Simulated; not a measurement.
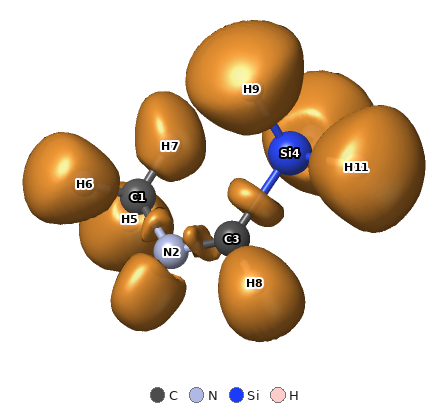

Figure. C2H7NSi (SMILES CN=C[SiH3]). Isosurface of the ELF at 0.85 (orange), seen at a tilt. Only the valence region is drawn (cores and ρ < 0.01 e/Å³ removed).

Geometry: PBE0-D4/def2-TZVP.

All numbers below come from RKS PBE0-D4/def2-TZVPP.

```yaml
atoms:
  - { symbol: C, position_ang: [-0.7723, 1.4420, -0.1782] }
  - { symbol: N, position_ang: [-1.4107, 0.1568, -0.2305] }
  - { symbol: C, position_ang: [-0.7174, -0.8913, -0.0795] }
  - { symbol: Si, position_ang: [1.1572, -1.0392, 0.2255] }
  - { symbol: H, position_ang: [-0.9594, 1.9677, -1.1187] }
  - { symbol: H, position_ang: [-1.2392, 2.0364, 0.6121] }
  - { symbol: H, position_ang: [0.3134, 1.4129, -0.0016] }
  - { symbol: H, position_ang: [-1.2746, -1.8336, -0.1312] }
  - { symbol: H, position_ang: [1.5595, -0.3693, 1.4910] }
  - { symbol: H, position_ang: [1.9411, -0.4515, -0.8934] }
  - { symbol: H, position_ang: [1.4677, -2.4880, 0.3252] }
```

Q: Where are the electrons localised?

A: At this value the surface marks out two regions between bonded C–N atoms (shared pairs), one region between bonded C–Si atoms (shared pairs), seven regions around hydrogen nuclei and one lobe on N, pointing away from the bonds (lone pairs). Profiles from the grid: C–N (1.27 Å): the ELF peaks at about 0.90 between the atoms (a short, multiple covalent bond). C–Si (1.90 Å): the ELF peaks at about 1 between the atoms: a covalent bond.

Cost: the PBE0-D4/def2-TZVPP single point behind this (11 atoms in its input) took 3.8 s (wall time) on 2 threads of Arm Neoverse V1. The command was `dft run in.yaml --threads 2 --pin off --events-out ev --progress --plain --max-ram 4352MiB`. The host was shared, and the program was a development build.
